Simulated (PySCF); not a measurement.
CH$_{9}$F$_{3}$O$_{2}$Si$_{4}$

The calculation's input:

```
{"job": {"kind": "nmr", "xc": "PBE0", "basis": "pcSseg-1"}, "charge": 0, "multiplicity": 1}
O     -1.217714    -1.901049     0.518182
Si    -1.406787    -0.710462    -0.567649
C     -3.050062     0.193433    -0.037834
F     -3.976526    -0.747447     0.321876
F     -2.833518     0.940478     1.089139
Si     0.395126     0.632076    -0.112291
F      0.157400     1.964971    -1.021440
Si     1.079526     1.311334     2.002373
O      1.660352    -0.065106    -0.846350
Si     2.943258    -0.671060    -1.627386
H     -1.947837    -2.417399     0.856091
H     -1.807852    -1.274988    -1.872327
H     -3.535470     0.853313    -0.765086
H      2.061401     2.406285     1.972556
H     -0.057371     1.774349     2.803638
H      1.717995     0.209784     2.737435
H      3.945938     0.390520    -1.678106
H      2.479994    -1.069304    -2.955955
H      3.382343    -1.810478    -0.824330
```

Launched as:

```sh
OMP_NUM_THREADS=1 python probes_run.py task.json out
```

Geometry: GFN2-xTB.

Method: PBE0/pcSseg-1, SCF density, gas phase, non-relativistic in PySCF.

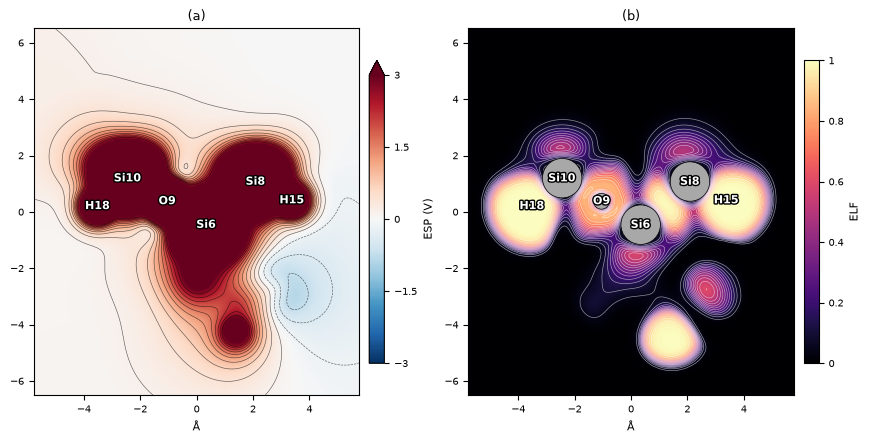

Figure 1. (a) molecular electrostatic potential; (b) electron localisation function on the plane of atoms Si8, Si6 and O9. Grey discs cover the atomic cores in the ELF map.

**What do the fields say about this system?**

- The plane passes through Si, O and H nuclei.
- Si–O (1.62 Å): the ELF peaks at about 0.85 between the atoms; a polar covalent bond.
- The ELF also peaks beside O9, away from the bonds: lone-pair regions.
- In this plane, outside the dense part of the molecule, the potential is most negative (−0.8 V) near F5, which lies off the plane.

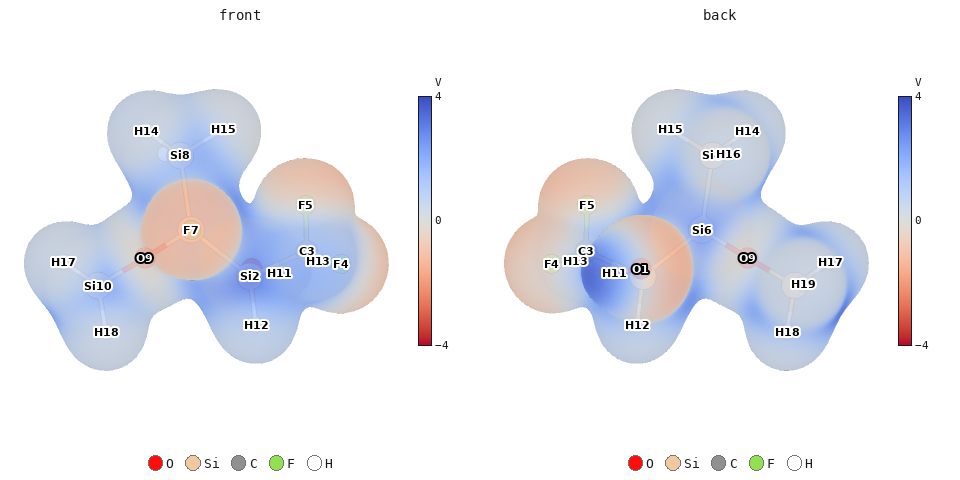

Figure 2. The molecular electrostatic potential painted on the density surface at 0.004 e/bohr³, seen from the front and from behind; red is negative and blue positive.

**Describe the electrostatic potential map.**

The most negative region (about −1.2 V) lies over O1, the most positive (about +3.2 V) over H11. O1 is a likely acceptor of a hydrogen bond.

**How polar is the molecule by this calculation?**

Its dipole moment is 1.91 D.

Run time: the PBE0/pcSseg-1 NMR shielding run behind this (19 atoms in its input) took 2.4 min (wall time) on one thread of Arm Neoverse N1, with a peak memory of 1.1 GiB. The host was shared with other jobs, which can slow a run.
